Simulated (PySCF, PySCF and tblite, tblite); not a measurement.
# C7H7NO2: conformers and averaged spectra

Which conformers does C7H7NO2 (`C=C/C=N\C1=COC(=O)C1`) populate, and what do their averaged NMR parameters look like?

Programs: PySCF 2.14.0 with density-fitted response routines of our own, and tblite 0.8.0. All values are computed, except where a source is named. Atoms count from 0 throughout.

## 1. The molecule as given

17 atoms, charge 0, multiplicity 1; geometry from: MMFF94s geometry.

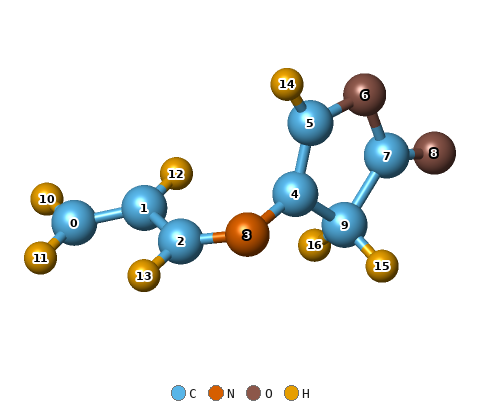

The starting geometry (carbon blue, nitrogen orange, oxygen brown, hydrogen amber), atoms numbered.

## 2. GFN2-xTB relaxation, conformer 1

The job: settings as JSON, then the geometry in Å.

```
{"job": {"xc": "GFN2-xTB", "basis": "xTB", "kind": "relax"}, "charge": 0, "multiplicity": 1}
C     -3.058500    -0.713800    -0.507500
C     -1.805200    -0.331300    -0.306900
C     -1.370100     0.088300     1.065200
N     -0.215000     0.483100     1.470500
C      0.816600     0.509300     0.603100
C      1.211400     1.533600    -0.145000
O      2.344300     1.331100    -0.909100
C      2.708700     0.042000    -0.577600
O      3.679100    -0.530600    -1.069900
C      1.766600    -0.604400     0.425200
H     -3.392800    -1.026100    -1.496900
H     -3.816800    -0.722100     0.284000
H     -1.079900    -0.333200    -1.090000
H     -2.177700     0.077600     1.818300
H      0.779700     2.525600    -0.214300
H      2.304500    -0.834500     1.355800
H      1.298000    -1.482500    -0.011500
```

Run with:

```sh
$ OMP_NUM_THREADS=1 python ens_run.py task.json out
```

The driver reads the study from task.json and runs its stages one after another.

The program printed:

```text
step      E/eV     max force
  0    -803.91510    3.195
  1    -804.04215    4.201
  2    -804.16182    1.068
  3    -804.18826    0.794
  4    -804.20894    0.278
  5    -804.21650    0.207
  6    -804.22200    0.187
  7    -804.23070    0.237
  8    -804.23519    0.198
  9    -804.23799    0.137
 10    -804.23985    0.115
 11    -804.24164    0.092
 12    -804.24307    0.098
 13    -804.24442    0.096
 14    -804.24587    0.092
 15    -804.24732    0.100
 16    -804.24845    0.093
 17    -804.24929    0.094
 18    -804.25008    0.078
 19    -804.25094    0.070
 20    -804.25165    0.065
 21    -804.25210    0.056
 22    -804.25243    0.050
 23    -804.25281    0.049
 24    -804.25325    0.046
 25    -804.25369    0.055
 26    -804.25408    0.063
 27    -804.25447    0.058
 28    -804.25495    0.060
 29    -804.25557    0.068
 30    -804.25639    0.087
 31    -804.25745    0.112
 32    -804.25873    0.118
 33    -804.26010    0.091
 34    -804.26141    0.086
 35    -804.26271    0.087
 36    -804.26403    0.108
 37    -804.26532    0.094
 38    -804.26643    0.082
 39    -804.26733    0.080
 40    -804.26811    0.078
 41    -804.26885    0.092
 42    -804.26950    0.085
 43    -804.27001    0.062
 44    -804.27043    0.049
 45    -804.27085    0.075
 46    -804.27127    0.076
 47    -804.27174    0.067
 48    -804.27219    0.053
 49    -804.27276    0.056
 50    -804.27315    0.066
 51    -804.27401    0.072
 52    -804.27490    0.074
 53    -804.27592    0.098
 54    -804.27681    0.107
 55    -804.27774    0.100
 56    -804.27885    0.081
 57    -804.28017    0.100
 58    -804.28150    0.093
 59    -804.28266    0.075
 60    -804.28361    0.078
 61    -804.28446    0.106
 62    -804.28539    0.104
 63    -804.28639    0.091
 64    -804.28769    0.070
 65    -804.28861    0.068
 66    -804.28997    0.086
 67    -804.29128    0.069
 68    -804.29262    0.080
 69    -804.29417    0.097
 70    -804.29610    0.121
 71    -804.29863    0.133
 72    -804.30121    0.180
 73    -804.30480    0.162
 74    -804.30790    0.143
 75    -804.31124    0.145
 76    -804.31356    0.151
 77    -804.31680    0.124
 78    -804.31952    0.101
 79    -804.32134    0.140
 80    -804.32342    0.118
 81    -804.32523    0.124
 82    -804.32685    0.108
 83    -804.32802    0.105
 84    -804.32909    0.082
 85    -804.32991    0.073
 86    -804.33071    0.046
 87    -804.33105    0.042
 88    -804.33123    0.038
 89    -804.33123    0.038
 90    -804.33129    0.035
 91    -804.33146    0.040
 92    -804.33159    0.044
 93    -804.33180    0.040
 94    -804.33205    0.042
 95    -804.33232    0.046
 96    -804.33261    0.057
 97    -804.33291    0.054
 98    -804.33319    0.052
 99    -804.33349    0.065
100    -804.33386    0.053
101    -804.33427    0.049
102    -804.33459    0.037
103    -804.33483    0.042
104    -804.33505    0.041
105    -804.33526    0.040
106    -804.33547    0.038
107    -804.33570    0.045
108    -804.33595    0.047
109    -804.33617    0.034
110    -804.33631    0.023
111    -804.33641    0.032
112    -804.33651    0.033
113    -804.33662    0.028
114    -804.33671    0.019
115    -804.33678    0.018
116    -804.33684    0.023
117    -804.33689    0.020
118    -804.33694    0.015
119    -804.33698    0.013
120    -804.33701    0.013
121    -804.33706    0.019
122    -804.33711    0.021
123    -804.33716    0.020
124    -804.33721    0.022
125    -804.33726    0.018
126    -804.33730    0.017
127    -804.33734    0.017
128    -804.33736    0.012
129    -804.33739    0.013
130    -804.33743    0.017
131    -804.33749    0.024
132    -804.33754    0.024
133    -804.33760    0.019
134    -804.33766    0.021
135    -804.33774    0.020
136    -804.33780    0.022
137    -804.33785    0.017
138    -804.33787    0.013
139    -804.33789    0.014
140    -804.33792    0.011
141    -804.33794    0.010
142    -804.33796    0.010
143    -804.33798    0.011
144    -804.33800    0.013
145    -804.33803    0.014
146    -804.33806    0.013
147    -804.33809    0.012
148    -804.33811    0.012
149    -804.33814    0.016
150    -804.33818    0.020
151    -804.33822    0.016
152    -804.33827    0.017
153    -804.33832    0.018
154    -804.33837    0.023
155    -804.33841    0.021
156    -804.33844    0.012
157    -804.33846    0.009
158    -804.33848    0.007
159    -804.33849    0.009
160    -804.33850    0.007
161    -804.33850    0.005
162    -804.33850    0.004
163    -804.33851    0.005
164    -804.33851    0.006
165    -804.33851    0.003
```

Hardware: 1 thread of Arm Neoverse N1, shared host.

Gain 0.423 eV; displacement 0.60 Å root mean square.

## 3. Shieldings, conformer 1: B97-2/6-31G*

The job: settings as JSON, then the geometry in Å.

```
{"job": {"xc": "B97-2", "basis": "6-31G*", "kind": "nmr", "pop": true}, "charge": 0, "multiplicity": 1}
C     -3.349112    -0.234913    -0.478638
C     -2.030994    -0.220141    -0.297618
C     -1.425986    -0.253111     1.016351
N     -0.189906    -0.176597     1.307716
C      0.822557     0.114336     0.452140
C      0.939768     1.096696    -0.461235
O      2.208430     1.193736    -0.984153
C      2.993266     0.234319    -0.435752
O      4.137117     0.073176    -0.743412
C      2.168057    -0.543014     0.575346
H     -3.790842    -0.226700    -1.460249
H     -4.030546    -0.243709     0.356564
H     -1.354335    -0.198681    -1.141507
H     -2.092815    -0.406998     1.859107
H      0.245408     1.851124    -0.777914
H      2.585740    -0.441822     1.577880
H      2.157195    -1.605670     0.328722
```

The program printed:

```text
coarse grid: 15176 points
cycle   1  E = -475.8385396503  dE =  1.956e+00  |g| = 9.299e-01  |ddm| = 4.363e+00
cycle   2  E = -475.3730188185  dE =  4.655e-01  |g| = 1.791e+00  |ddm| = 2.191e+00
cycle   3  E = -475.9979513727  dE = -6.249e-01  |g| = 2.868e-01  |ddm| = 1.632e+00
cycle   4  E = -476.0134895467  dE = -1.554e-02  |g| = 1.097e-01  |ddm| = 3.205e-01
cycle   5  E = -476.0155329504  dE = -2.043e-03  |g| = 3.500e-02  |ddm| = 1.062e-01
cycle   6  E = -476.0158161756  dE = -2.832e-04  |g| = 9.882e-03  |ddm| = 4.155e-02
cycle   7  E = -476.0158386504  dE = -2.247e-05  |g| = 3.677e-03  |ddm| = 1.238e-02
cycle   8  E = -476.0158415004  dE = -2.850e-06  |g| = 1.420e-03  |ddm| = 4.336e-03
final grid: 149472 points
cycle   9  E = -475.9272884825  dE = -5.172e-05  |g| = 6.553e-03  |ddm| = 3.861e-02
cycle  10  E = -475.9272745342  dE =  1.395e-05  |g| = 1.074e-02  |ddm| = 1.339e-02
cycle  11  E = -475.9272971515  dE = -2.262e-05  |g| = 1.274e-03  |ddm| = 8.541e-03
cycle  12  E = -475.9272974585  dE = -3.069e-07  |g| = 3.685e-04  |ddm| = 1.193e-03
cycle  13  E = -475.9272974798  dE = -2.132e-08  |g| = 1.706e-04  |ddm| = 4.413e-04
cycle  14  E = -475.9272974860  dE = -6.184e-09  |g| = 4.267e-05  |ddm| = 1.767e-04
cycle  15  E = -475.9272974864  dE = -4.100e-10  |g| = 1.461e-05  |ddm| = 5.372e-05
converged SCF energy = -475.9272974864

GIAO shielding tensors (ppm)
atom      isotropic    diamagn.    paramagn.     s11        s22        s33       span
  0 C       72.807     257.346    -184.539    -28.557     71.006    175.973    204.530
  1 C       75.776     259.599    -183.823    -25.120     74.146    178.302    203.422
  2 C       47.136     253.737    -206.601    -31.070     44.425    128.052    159.122
  3 N      -43.122     327.648    -370.770   -312.025    -63.810    246.469    558.494
  4 C       70.672     251.979    -181.307     -3.768     87.565    128.219    131.987
  5 C       76.103     258.779    -182.676     20.923     90.528    116.858     95.935
  6 O       97.156     398.690    -301.534    -62.719    152.138    202.048    264.768
  7 C       34.173     249.603    -215.430    -53.518     70.466     85.572    139.090
  8 O      -58.220     391.334    -449.554   -345.324   -156.297    326.961    672.285
  9 C      158.381     254.324     -95.943    146.589    151.935    176.620     30.031
 10 H       26.717      30.169      -3.451     24.040     26.457     29.655      5.615
 11 H       26.680      30.236      -3.556     23.422     26.619     29.999      6.576
 12 H       25.665      34.887      -9.222     22.083     23.443     31.468      9.386
 13 H       24.607      30.184      -5.577     22.556     24.304     26.960      4.404
 14 H       26.372      32.459      -6.087     23.947     26.659     28.509      4.562
 15 H       29.183      28.723       0.460     25.781     28.014     33.754      7.973
 16 H       29.615      30.397      -0.782     26.404     28.762     33.678      7.273
```

It took 51 s on 1 thread of Arm Neoverse N1, shared host.

Key values: HOMO -5.97 eV, LUMO -1.77 eV; dipole 4.85 D.

Orbitals, density, ELF and potential are computed afterwards from the orbital file.

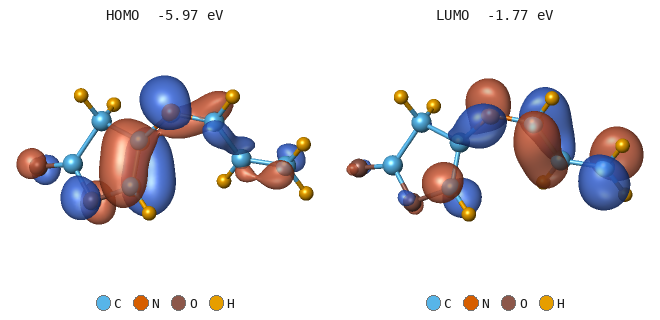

Frontier orbitals at B97-2/6-31G*; each surface holds 70 % of the orbital's density, blue and red mark the sign.

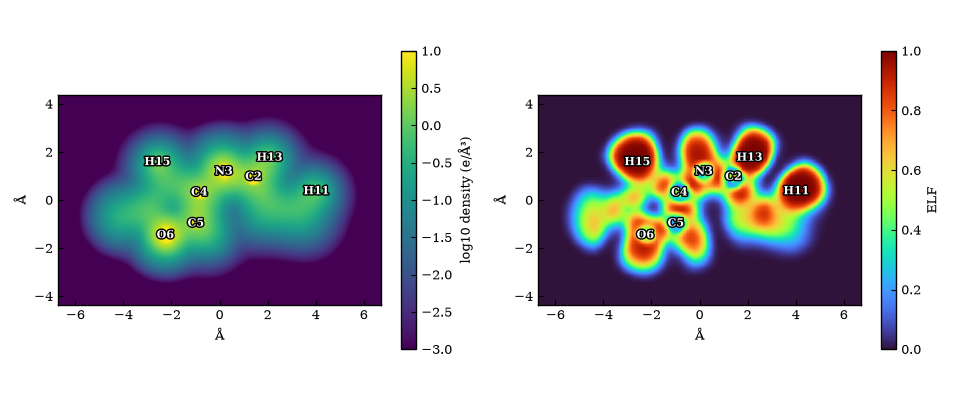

Density (left) and ELF (right) in a plane through or near 8 of the atoms.

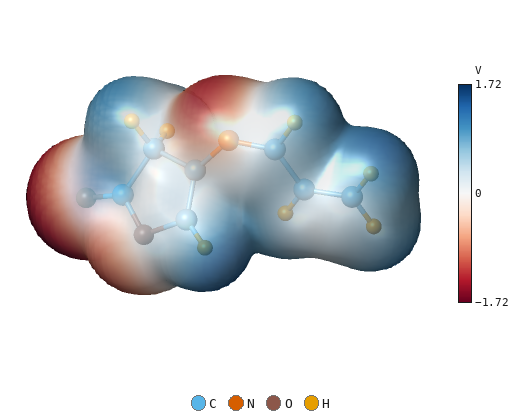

The potential that a unit positive charge feels on the 0.002 e/bohr³ surface, from -1.72 V near O8 to 1.30 V near H14.

## 4. Single-point energy, conformer 1: B3LYP/def2-SVP

Changed since step 3:

```diff
@@ -1,2 +1,2 @@
-{"job": {"xc": "B97-2", "basis": "6-31G*", "kind": "nmr", "pop": true}, "charge": 0, "multiplicity": 1}
+{"job": {"xc": "B3LYP", "basis": "def2-SVP", "kind": "sp"}, "charge": 0, "multiplicity": 1}
 C     -3.349112    -0.234913    -0.478638
```

The program printed:

```text
coarse grid: 15176 points
cycle   1  E = -475.4616820106  dE =  1.872e+00  |g| = 9.699e-01  |ddm| = 4.793e+00
cycle   2  E = -474.8947500204  dE =  5.669e-01  |g| = 1.947e+00  |ddm| = 3.212e+00
cycle   3  E = -475.6300072934  dE = -7.353e-01  |g| = 3.184e-01  |ddm| = 2.422e+00
cycle   4  E = -475.6487875910  dE = -1.878e-02  |g| = 1.255e-01  |ddm| = 4.150e-01
cycle   5  E = -475.6513488194  dE = -2.561e-03  |g| = 4.130e-02  |ddm| = 1.365e-01
cycle   6  E = -475.6517489168  dE = -4.001e-04  |g| = 1.122e-02  |ddm| = 5.321e-02
cycle   7  E = -475.6517774639  dE = -2.855e-05  |g| = 4.409e-03  |ddm| = 1.608e-02
cycle   8  E = -475.6517816602  dE = -4.196e-06  |g| = 1.515e-03  |ddm| = 5.575e-03
final grid: 149472 points
cycle   9  E = -475.7489764267  dE = -4.914e-05  |g| = 6.062e-03  |ddm| = 4.535e-02
cycle  10  E = -475.7489670340  dE =  9.393e-06  |g| = 9.114e-03  |ddm| = 1.398e-02
cycle  11  E = -475.7489846288  dE = -1.759e-05  |g| = 2.037e-03  |ddm| = 9.357e-03
cycle  12  E = -475.7489854605  dE = -8.317e-07  |g| = 4.059e-04  |ddm| = 2.105e-03
cycle  13  E = -475.7489854884  dE = -2.785e-08  |g| = 1.652e-04  |ddm| = 5.715e-04
cycle  14  E = -475.7489854936  dE = -5.276e-09  |g| = 4.756e-05  |ddm| = 2.023e-04
cycle  15  E = -475.7489854942  dE = -5.167e-10  |g| = 1.383e-05  |ddm| = 6.014e-05
converged SCF energy = -475.7489854942
```

It took 22 s on 1 thread of Arm Neoverse N1, shared host.

This run: HOMO -6.12 eV, LUMO -2.08 eV; dipole 4.72 D.

(Continued in part 2 of 2.)
